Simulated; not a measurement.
**Run report: AlH2Cl, geometry relaxation**

AlH2Cl, computed with RHF/6-31G*.

The input holds or restrains some coordinates. It belongs to a series of runs on one base structure; here: pulled along the bonds that form and break, towards end B. Figures and captions count atoms from 1; the log counts them from 0 in places.

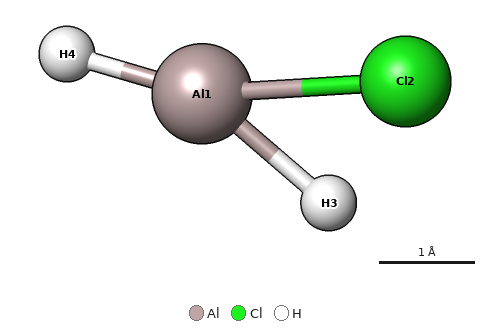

**Figure 1.** The starting structure (ball-and-stick view, seen at a tilt; atoms are numbered from 1 in the order of the input). Sticks mark near contacts. Bond lengths as drawn: Al–Cl 2.43 Å and Al–H 1.56 to 1.76 Å.

Input:
```yaml
crystal:
  periodic: [false, false, false]
  atoms:
    - { symbol: Al, position_ang: [0.0, 0.0, 0.0] }
    - { symbol: Cl, position_ang: [1.5382, 0.0, 1.8812] }
    - { symbol: H, position_ang: [1.7598, 0.0, 0.023] }
    - { symbol: H, position_ang: [-1.351, 0.0, -0.78] }
basis:
  gaussian: { orbitals: "6-31G*" }
hamiltonian:
  xc: hf
relax:
  f_tol: 0.15
  max_steps: 25
  restrain:
    - { distance: [1, 2], at: 1.37, k: 30.0 }
    - { distance: [0, 1], at: 3.43, k: 30.0 }
    - { distance: [0, 2], at: 2.76, k: 30.0 }
```

Hardware: 1 thread of Arm Neoverse V2, 24 GiB of memory available, shared host.

Command:
```bash
dft run input.yaml --threads 1 --pin off --max-ram 2048MiB --backend cpu --events-out ev --progress --plain --runs-dir out
```

Log:
```
The last accepted step is kept in [file] (removed where the run ends without a failure and the disk answers)
Engine: dft, aarch64-unknown-linux-gnu
Functional definition: HF
  exchange = exact_x
  correlation = 0
427 factors; integrals over basis functions are off by at most 7.4e-4 eV
mean field evaluation 1: about -19113.6995 eV, gradient 1.7e1 eV
mean field evaluation 2: about -19113.7055 eV, gradient 1.7e1 eV
mean field evaluation 4: about -19114.9938 eV, gradient 1.5e0 eV
mean field evaluation 8: about -19115.0257 eV, gradient 6.8e-3 eV
mean field -19115.02574285 eV, -702.4642394199 hartree, gradient 1.1e-5 eV, S^2 0.000000; 0 other end points of the search recorded, 0 dependent functions left out
the calculation of the forces begins
reference -19115.02574285 eV, -702.4642394199 hartree; 16, 16 occupied and 26, 26 virtual orbitals, 427 factors
relax step   1: F+E_penalty+E_count = -19115.02574285 eV  Δ(F+E_penalty+E_count) = +0.000e0 eV  max|allowed force component| = 4.510e0 eV/Å  E_restraint = 33.77157298 eV  max|allowed force component, restraints' pulls added| = 4.448e1 eV/Å  Δτ_max = 0.0000 Å  (30 SCF iters, accepted)
  distance Cl 1 - H 2 = 1.8714 Å
  distance Al 0 - Cl 1 = 2.4300 Å
  distance Al 0 - H 2 = 1.7600 Å
these checks for a lower state are left out or cut short: starts, cluster_reference, orbital_swaps, neighbouring_geometries, increment
427 factors; integrals over basis functions are off by at most 5.8e-4 eV
mean field evaluation 16: about -19113.3969 eV, gradient 6.2e-2 eV
mean field -19113.39687543 eV, -702.4043796463 hartree, gradient 8.3e-5 eV, S^2 0.000000; 0 other end points of the search recorded, 0 dependent functions left out
[... from here on the field's lines of each further geometry are left out, up to the last ...]
relax step   2: F+E_penalty+E_count = -19113.39687543 eV  Δ(F+E_penalty+E_count) = +1.629e0 eV  max|allowed force component| = 7.675e0 eV/Å  E_restraint = 19.07260545 eV  max|allowed force component, restraints' pulls added| = 2.839e1 eV/Å  Δτ_max = 0.1950 Å  (32 SCF iters, accepted)
relax step   3: F+E_penalty+E_count = -19112.43634863 eV  Δ(F+E_penalty+E_count) = +9.605e-1 eV  max|allowed force component| = 8.665e0 eV/Å  E_restraint = 7.40599970 eV  max|allowed force component, restraints' pulls added| = 1.506e1 eV/Å  Δτ_max = 0.1947 Å  (33 SCF iters, accepted)
relax step   4: F+E_penalty+E_count = -19113.49060374 eV  Δ(F+E_penalty+E_count) = -1.054e0 eV  max|allowed force component| = 8.532e0 eV/Å  E_restraint = 1.54789634 eV  max|allowed force component, restraints' pulls added| = 9.173e0 eV/Å  Δτ_max = 0.1963 Å  (29 SCF iters, accepted)
relax step   5: F+E_penalty+E_count = -19115.13012458 eV  Δ(F+E_penalty+E_count) = -1.640e0 eV  max|allowed force component| = 3.278e0 eV/Å  E_restraint = 0.27065043 eV  max|allowed force component, restraints' pulls added| = 3.623e0 eV/Å  Δτ_max = 0.1950 Å  (27 SCF iters, accepted)
relax step   6: F+E_penalty+E_count = -19115.73899885 eV  Δ(F+E_penalty+E_count) = -6.089e-1 eV  max|allowed force component| = 1.386e0 eV/Å  E_restraint = 0.07545489 eV  max|allowed force component, restraints' pulls added| = 1.239e0 eV/Å  Δτ_max = 0.1991 Å  (28 SCF iters, accepted)
relax step   7: F+E_penalty+E_count = -19115.78063855 eV  Δ(F+E_penalty+E_count) = -4.164e-2 eV  max|allowed force component| = 1.721e0 eV/Å  E_restraint = 0.11172942 eV  max|allowed force component, restraints' pulls added| = 1.672e0 eV/Å  Δτ_max = 0.1931 Å  (27 SCF iters, accepted)
relax step   8: F+E_penalty+E_count = -19115.80858502 eV  Δ(F+E_penalty+E_count) = -2.795e-2 eV  max|allowed force component| = 1.572e0 eV/Å  E_restraint = 0.05253956 eV  max|allowed force component, restraints' pulls added| = 7.361e-1 eV/Å  Δτ_max = 0.2000 Å  (23 SCF iters, accepted)
relax step   9: F+E_penalty+E_count = -19115.82082464 eV  Δ(F+E_penalty+E_count) = -1.224e-2 eV  max|allowed force component| = 1.552e0 eV/Å  E_restraint = 0.04057037 eV  max|allowed force component, restraints' pulls added| = 2.218e-1 eV/Å  Δτ_max = 0.1716 Å  (25 SCF iters, accepted)
relax step  10: F+E_penalty+E_count = -19115.81898526 eV  Δ(F+E_penalty+E_count) = +1.839e-3 eV  max|allowed force component| = 1.566e0 eV/Å  E_restraint = 0.03828300 eV  max|allowed force component, restraints' pulls added| = 3.400e-1 eV/Å  Δτ_max = 0.1605 Å  (24 SCF iters, accepted)
the calculation of the forces begins
reference -19115.82316508 eV, -702.4935441463 hartree; 16, 16 occupied and 26, 26 virtual orbitals, 427 factors
relax step  11: F+E_penalty+E_count = -19115.82316508 eV  Δ(F+E_penalty+E_count) = -4.180e-3 eV  max|allowed force component| = 1.534e0 eV/Å  E_restraint = 0.03819790 eV  max|allowed force component, restraints' pulls added| = 1.473e-2 eV/Å  Δτ_max = 0.0345 Å  (23 SCF iters, accepted)
  distance Cl 1 - H 2 = 1.3202 Å
  distance Al 0 - Cl 1 = 3.4347 Å
  distance Al 0 - H 2 = 2.7664 Å
427 factors; integrals over basis functions are off by at most 7.7e-4 eV
mean field evaluation 96: about -19115.8232 eV, gradient 4.1e-2 eV
```

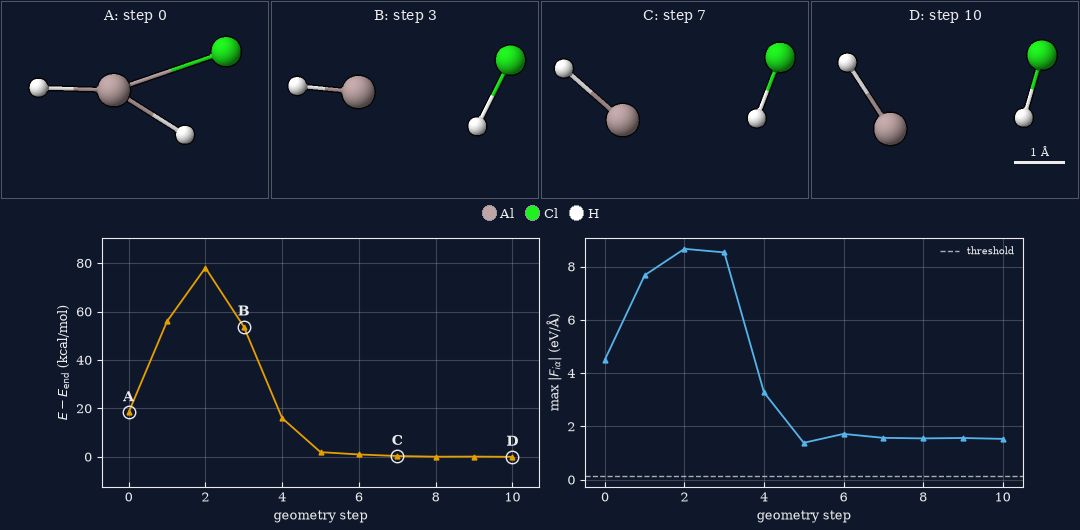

**Figure 2.** Frames of the restrained relaxation (ball-and-stick view, seen at a tilt) above the curves, on which the letters mark them (the first geometry is step 0 here and step 1 in the log).

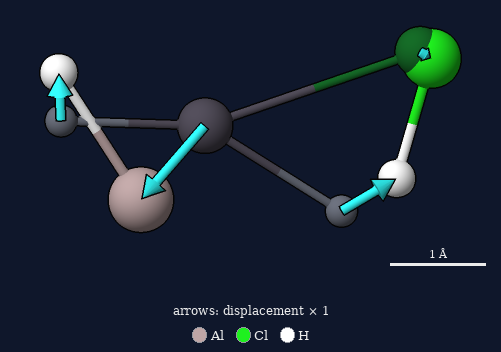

**Figure 3.** Start (faint) and end (solid) with the displacements as teal arrows, at true length (ball-and-stick view, seen at a tilt). The two geometries are laid on each other by the best rigid fit. After 10 geometry steps the energy has fallen by 18.4 kcal/mol. The largest force component goes from 4.5 to 1.5 eV/Å. Al1 moves most after the best rigid fit: 1.03 Å. By element the largest moves are Al 1.03 Å, H 0.68 Å, Cl 0.14 Å. Distances before and after: Al1–H3 1.760 → 2.766 Å, Al1–Cl2 2.430 → 3.435 Å, Cl2–H3 1.871 → 1.320 Å, Al1–H4 1.560 → 1.643 Å. New bonds form: Cl2–H3 (1.87 → 1.32 Å). Bonds break: Al1–Cl2 (2.43 → 3.43 Å), Al1–H3 (1.76 → 2.77 Å). (Atoms are counted from 1 in the order of the input.)

```
mean field -19115.82316508 eV, -702.4935441463 hartree, gradient 6.3e-5 eV, S^2 0.000000; 1 other end points of the search recorded, 0 dependent functions left out
the calculation of the forces begins
reference -19115.82316508 eV, -702.4935441463 hartree; 16, 16 occupied and 26, 26 virtual orbitals, 427 factors
Total energy: -19115.82316508 eV, -702.4935441463 hartree
Atom 0 at    -0.164095    -0.000000    -1.013758 Å, force    -0.227556     0.000000    -0.215550 eV/Å
Atom 1 at     1.697783    -0.000000     1.872507 Å, force     0.502531     0.000000    -1.313566 eV/Å
Atom 2 at     2.077041     0.000000     0.607997 Å, force    -0.281685    -0.000000     1.533626 eV/Å
Atom 3 at    -1.663729     0.000000    -0.342546 Å, force     0.006710     0.000000    -0.004511 eV/Å
Dipole moment:    -0.019407     0.000000    -0.218997 e Å
```

Trajectory as extended XYZ (Å, eV, eV/Å), 11 frames, from step=1 to step=11:
```
4
Properties=species:S:1:pos:R:3:forces:R:3 step=1 energy=-19115.02574
Al    0.0000    0.0000    0.0000    4.5102   0.0000   0.5456
Cl    1.5382    0.0000    1.8812   -1.9861   0.0000   2.5521
H     1.7598    0.0000    0.0230   -2.0069   0.0000  -3.6934
H    -1.3510    0.0000   -0.7800   -0.5172   0.0000   0.5958
4
Properties=species:S:1:pos:R:3:forces:R:3 step=2 energy=-19113.39687
Al   -0.1711    0.0000   -0.0935    7.6750   0.0000   1.5761
Cl    1.6224    0.0000    1.9119   -0.8816   0.0000   1.2390
H     1.8683    0.0000    0.0923   -2.5396   0.0000  -1.5109
H    -1.3725    0.0000   -0.7864   -4.2538   0.0000  -1.3041
4
Properties=species:S:1:pos:R:3:forces:R:3 step=3 energy=-19112.43635
Al   -0.3261    0.0000   -0.2113    8.6653   0.0000   2.6281
Cl    1.7514    0.0000    1.9181    1.2504   0.0000  -1.7457
H     1.9693    0.0000    0.2326   -1.4571   0.0000   2.8566
H    -1.4476    0.0000   -0.8152   -8.4586   0.0000  -3.7389
4
Properties=species:S:1:pos:R:3:forces:R:3 step=4 energy=-19113.49060
Al   -0.4261    0.0000   -0.3060    7.8075   0.0000   2.7648
Cl    1.8889    0.0000    1.8912    1.3575   0.0000  -3.0682
H     2.0548    0.0000    0.4093   -0.6333   0.0000   4.0806
H    -1.5706    0.0000   -0.8703   -8.5317   0.0000  -3.7772
4
Properties=species:S:1:pos:R:3:forces:R:3 step=5 energy=-19115.13012
Al   -0.4291    0.0000   -0.3532    2.6126   0.0000   0.4533
Cl    1.9998    0.0000    1.8922    0.9431   0.0000  -1.9582
H     2.1262    0.0000    0.5324   -0.2777   0.0000   2.7252
H    -1.7498    0.0000   -0.9473   -3.2780   0.0000  -1.2203
4
Properties=species:S:1:pos:R:3:forces:R:3 step=6 energy=-19115.73900
Al   -0.3553    0.0000   -0.5381   -0.0110   0.0000  -0.5261
Cl    2.0650    0.0000    1.9361    0.4997   0.0000  -0.8999
H     2.1694    0.0000    0.6301   -0.1015   0.0000   1.3863
H    -1.9322    0.0000   -0.9039   -0.3872   0.0000   0.0397
4
Properties=species:S:1:pos:R:3:forces:R:3 step=7 energy=-19115.78064
Al   -0.2724    0.0000   -0.7125   -0.6119   0.0000  -0.4655
Cl    1.9854    0.0000    1.9488    0.4945   0.0000  -1.3488
H     2.1829    0.0000    0.6387   -0.2083   0.0000   1.7206
H    -1.9489    0.0000   -0.7507    0.3257   0.0000   0.0937
4
Properties=species:S:1:pos:R:3:forces:R:3 step=8 energy=-19115.80858
Al   -0.2214    0.0000   -0.8364   -0.1663   0.0000  -0.3990
Cl    1.8703    0.0000    1.9192    0.4726   0.0000  -1.2525
H     2.1365    0.0000    0.6255   -0.2214   0.0000   1.5717
H    -1.8384    0.0000   -0.5841   -0.0849   0.0000   0.0797
4
Properties=species:S:1:pos:R:3:forces:R:3 step=9 energy=-19115.82082
Al   -0.1822    0.0000   -0.9446   -0.2183   0.0000  -0.2917
Cl    1.7699    0.0000    1.8935    0.4828   0.0000  -1.2944
H     2.1038    0.0000    0.6157   -0.2562   0.0000   1.5516
H    -1.7445    0.0000   -0.4404   -0.0083   0.0000   0.0345
4
Properties=species:S:1:pos:R:3:forces:R:3 step=10 energy=-19115.81899
Al   -0.1534    0.0000   -1.0418   -0.4421   0.0000  -0.0809
Cl    1.6797    0.0000    1.8698    0.5179   0.0000  -1.3592
H     2.0701    0.0000    0.6075   -0.2976   0.0000   1.5661
H    -1.6493    0.0000   -0.3112    0.2217   0.0000  -0.1260
4
Properties=species:S:1:pos:R:3:forces:R:3 step=11 energy=-19115.82317
Al   -0.1641    0.0000   -1.0138   -0.2276   0.0000  -0.2155
Cl    1.6978    0.0000    1.8725    0.5025   0.0000  -1.3136
H     2.0770    0.0000    0.6080   -0.2817   0.0000   1.5336
H    -1.6637    0.0000   -0.3425    0.0067   0.0000  -0.0045
```

Results in brief:

| quantity | value |
| --- | --- |
| outcome | converged under the restraints of the input |
| total energy | −19115.8232 eV |
| mean-field energy | −19115.8232 eV |
| largest force (length of the vector) at the end, held atoms and coordinates included | 1.559 eV/Å |
| wall time | 4.7 s |
| peak memory | 0.088 GiB |
